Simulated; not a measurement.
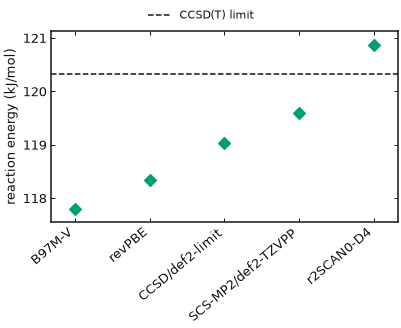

Electronic reaction energy of SiNH₃ (N[SiH]) [singlet] + C₂H₈Ge (C[CH2][GeH3]) → C₂H₆Si (CC[SiH]) [singlet] + GeNH₅ ([NH2][GeH3]) (SMILES in brackets) at several levels (functionals in def2-TZVPP unless a basis is named), isolated molecules at PBE0-D4 triple-zeta geometries, minima by their frequencies, no zero-point or thermal terms. The line is frozen-core CCSD(T) at the basis limit (MP2 extrapolated from triple and quadruple zeta, plus CCSD(T) less MP2 in a smaller set). No dispersion term is added to revPBE. The distance of SCS-MP2/def2-TZVPP to the limit includes basis error.

> Which level comes closest to the line (CCSD(T) limit), and which misses most?

Closest r2SCAN0-D4 (120.9 kJ/mol), against 120.3 kJ/mol; farthest B97M-V (117.8 kJ/mol).

> What range do the values span, the line included?

From 117.8 kJ/mol (B97M-V) to 120.9 kJ/mol (r2SCAN0-D4).

Note: no scalar relativity up to krypton; outer-core shells are correlated without core-valence functions, which makes the correlated values less sure.
